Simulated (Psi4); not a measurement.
**BHLYP/6-31G(d) (spherical functions) run of C2H3Cl2F (1,1-dichloro-1-fluoroethane)**

Aim: the vertical ionisation energy of C2H3Cl2F (1,1-dichloro-1-fluoroethane) at BHLYP/6-31G* (spherical functions), from 2 runs. 

The calculation is run with Psi4 1.11.

3 further runs of the same task are left out: 3 that didn't finish.

### 1 The system as given

C2H3Cl2F: 8 atoms, total charge 0, spin state singlet. As SMILES, `CC(F)(Cl)Cl`. The coordinates come from a PBE0-D4/def2-TZVP relaxation.

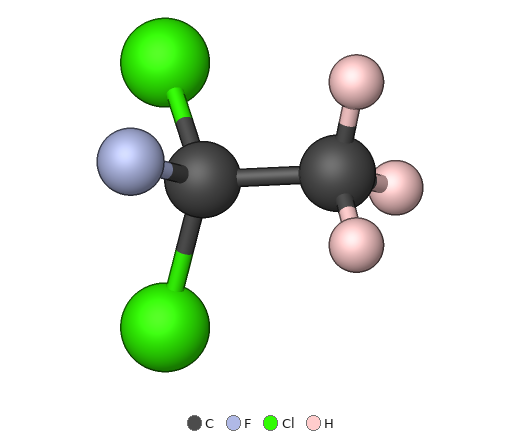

Viewed from a chosen angle; carbon dark grey, fluorine light blue, chlorine green, hydrogen pink.

### 2 A single-point energy at BHLYP/6-31G(d) (spherical functions)

The input, job.in:

```
memory 1600 mb

molecule mol {
  C
  C 1 r2
  F 2 r3 1 a3
  Cl 2 r4 3 a4 1 d4
  Cl 2 r5 3 a5 1 d5
  H 1 r6 2 a6 3 d6
  H 1 r7 6 a7 2 d7
  H 1 r8 6 a8 7 d8

  r2 = 1.501941
  r3 = 1.348199
  a3 = 110.13502
  r4 = 1.776496
  a4 = 107.59323
  d4 = -121.18366
  r5 = 1.776439
  a5 = 107.59345
  d5 = 121.18253
  r6 = 1.090507
  a6 = 108.85966
  d6 = 59.80096
  r7 = 1.090511
  a7 = 109.75259
  d7 = 119.05489
  r8 = 1.087994
  a8 = 109.60248
  d8 = 120.41117
  symmetry c1
}

set {
  basis                6-31G*
  puream               true
  e_convergence        1e-09
  d_convergence        1e-08
  scf_type             pk
  dft_radial_points    99
  dft_spherical_points 590
}

result, w = energy("bhhlyp", return_wfn=True)
oeprop(w, "MAYER_INDICES", "QUADRUPOLE", "LOWDIN_CHARGES")
```

The run is started by

```bash
$ psi4 -n 1 job.in job.out
```

job.out:

```text
[...]
  Running in c1 symmetry.
[...]
  Nuclear repulsion =  300.005223806169909
[...]
  Multiplicity = 1
[...]
  Nalpha       = 29
  Nbeta        = 29
[...]
    Number of basis functions: 84
[...]
   @RKS iter   1: -1098.01533537224009   -1.58605e-01   5.73465e-03 DIIS/ADIIS
[...]
   @RKS iter  11: -1098.12549732510433   -6.82121e-12   5.18152e-09 DIIS
[...]
    Orbital Energies [Eh]
    ---------------------
    Doubly Occupied:
       1A   -102.806088     2A   -102.806069     3A    -25.345288
       4A    -10.806471     5A    -10.616357     6A     -9.898860
       7A     -9.898826     8A     -7.550612     9A     -7.550598
      10A     -7.542884    11A     -7.542876    12A     -7.542780
      13A     -7.542774    14A     -1.413712    15A     -1.033227
      16A     -0.951000    17A     -0.876234    18A     -0.727016
      19A     -0.614158    20A     -0.609761    21A     -0.599916
      22A     -0.516569    23A     -0.499730    24A     -0.475792
      25A     -0.453724    26A     -0.410966    27A     -0.391058
      28A     -0.387868    29A     -0.371863
[...]
  @RKS Final Energy: -1098.12549732510433
   => Energetics <=
    Nuclear Repulsion Energy =            300.0052238061699086
    One-Electron Energy =               -2111.6415579667964266
    Two-Electron Energy =                 754.1137304984051752
    DFT Exchange-Correlation Energy =     -40.6028936628829911
    Empirical Dispersion Energy =           0.0000000000000000
    VV10 Nonlocal Energy =                  0.0000000000000000
    Total Energy =                      -1098.1254973251043339
[...]
 Multipole Moments:
 ------------------------------------------------------------------------------------
     Multipole            Electronic (a.u.)      Nuclear  (a.u.)        Total (a.u.)
 ------------------------------------------------------------------------------------
 L = 1.  Multiply by 2.5417464519 to convert [e a0] to [Debye]
 Dipole X            :         -0.0000614           -0.0000037           -0.0000651
 Dipole Y            :          0.3156955           -0.3077168            0.0079787
 Dipole Z            :          6.0170437           -6.8527583           -0.8357146
 Magnitude           :                                                    0.8357527
 L = 2.  Multiply by 1.3450342976 to convert [e a0^2] to [Debye ang]
 Quadrupole XX       :       -292.5205760          260.5058523          -32.0147237
 Quadrupole XY       :         -0.0037897            0.0037625           -0.0000273
[...]
```

Wall time 18 s (1 thread of Intel Xeon at 2.70GHz, shared host); peak memory 0.77 GiB.

### 3 The doublet cation, same level

The input, calc.inp:

```
memory 1600 MB

molecule m {
  1 2
  C     -0.25227844    -0.95601245     1.22132999
  C      0.37681139     0.73944983    -0.96621697
  F      2.87918672     1.21547184    -1.01553882
  Cl    -0.43917235    -0.70430093    -3.88508794
  Cl    -1.21150342     3.68534389    -0.70486784
  H      0.30878125    -0.02229877     2.97064947
  H      0.78404737    -2.72498507     1.01270423
  H     -2.27163977    -1.34038274     1.26158116
  units au
  symmetry c1
}

set basis 6-31G*
set reference uks
set puream true
set e_convergence 1e-09
set d_convergence 1e-08
set scf_type pk
set dft_radial_points 99
set dft_spherical_points 590
set maxiter 100

energy_value, wavefunction = energy('bhhlyp', return_wfn=True)
oeprop(wavefunction, 'LOWDIN_CHARGES', 'DIPOLE', 'MULLIKEN_CHARGES')
```

The run is started by

```bash
$ psi4 -n 1 calc.inp calc.out
```

calc.out:

```text
[...]
  Running in c1 symmetry.
[...]
  Nuclear repulsion =  300.005224920143007
[...]
  Multiplicity = 2
[...]
  Nalpha       = 29
  Nbeta        = 28
[...]
    Number of basis functions: 84
[...]
   @UKS iter   1: -1097.58330219501477    2.73429e-01   6.02024e-03 DIIS/ADIIS
[...]
   @UKS iter  18: -1097.70537915219666   -1.13687e-11   5.79876e-09 DIIS
[...]
   @S^2 Observed:                7.608675639E-01
[...]
    Orbital Energies [Eh]
    ---------------------
    Alpha Occupied:
       1A   -103.112863     2A   -103.112839     3A    -25.560966
       4A    -11.042560     5A    -10.805671     6A    -10.201633
       7A    -10.201596     8A     -7.857620     9A     -7.857597
      10A     -7.849086    11A     -7.849070    12A     -7.842202
      13A     -7.842185    14A     -1.627622    15A     -1.307816
      16A     -1.241098    17A     -1.092399    18A     -0.950955
      19A     -0.853006    20A     -0.845077    21A     -0.807448
      22A     -0.733873    23A     -0.726635    24A     -0.695665
      25A     -0.689579    26A     -0.669410    27A     -0.665721
      28A     -0.650705    29A     -0.645844
    Alpha Virtual:
[...]
  @UKS Final Energy: -1097.70537915219666
   => Energetics <=
    Nuclear Repulsion Energy =            300.0052249201430072
    One-Electron Energy =               -2096.7980489010246856
    Two-Electron Energy =                 739.4888992278099522
    DFT Exchange-Correlation Energy =     -40.4014543991250861
    Empirical Dispersion Energy =           0.0000000000000000
    VV10 Nonlocal Energy =                  0.0000000000000000
    Total Energy =                      -1097.7053791521966559
[...]
 Multipole Moments:
 ------------------------------------------------------------------------------------
     Multipole            Electronic (a.u.)      Nuclear  (a.u.)        Total (a.u.)
 ------------------------------------------------------------------------------------
 L = 1.  Multiply by 2.5417464519 to convert [e a0] to [Debye]
 Dipole X            :          0.5075967           -1.2219839           -0.7143872
 Dipole Y            :          3.7383553           -4.0997213           -0.3613660
 Dipole Z            :         -5.0372136            5.3622794            0.3250658
 Magnitude           :                                                    0.8640614
[...]
  Mulliken Charges: (a.u.)
   Center  Symbol    Alpha    Beta     Spin     Total
       1     C     3.26216  3.25727  0.00489 -0.51943
       2     C     2.91689  2.97156 -0.05467  0.11155
       3     F     4.63021  4.63095 -0.00075 -0.26116
       4    CL     8.53854  8.01414  0.52439  0.44732
       5    CL     8.53849  8.01423  0.52426  0.44728
       6     H     0.36775  0.36675  0.00101  0.26550
       7     H     0.36776  0.36675  0.00101  0.26549
       8     H     0.37820  0.37834 -0.00014  0.24345
   Total alpha = 29.00000, Total beta = 28.00000, Total charge =  1.00000
[...]
```

Run time: 45 s. Hardware: 1 thread of Intel Xeon at 2.70GHz, shared host; peak memory 0.77 GiB.

### 4 Results

At BHLYP/6-31G* (spherical functions):

```
                                          quantity           value
                    singlet C2H3Cl2F: total energy  -1098.12550 Eh
                   singlet C2H3Cl2F: dipole moment          2.12 D
                     singlet C2H3Cl2F: HOMO energy       -10.12 eV
                     singlet C2H3Cl2F: LUMO energy         1.11 eV
                   singlet C2H3Cl2F: HOMO–LUMO gap        11.23 eV
                      doublet cation: total energy  -1097.70538 Eh
doublet cation: HOMO energy (highest over α and β)       -16.66 eV
 doublet cation: LUMO energy (lowest over α and β)       -12.74 eV
                              doublet cation: ⟨S²⟩           0.761
vertical ionisation energy (to the doublet cation)       11.432 eV
```

Removing an electron at fixed nuclei costs 11.43 eV (1103 kJ/mol). The negative HOMO energy of the first species, 10.12 eV, lies 1.31 eV below that difference.
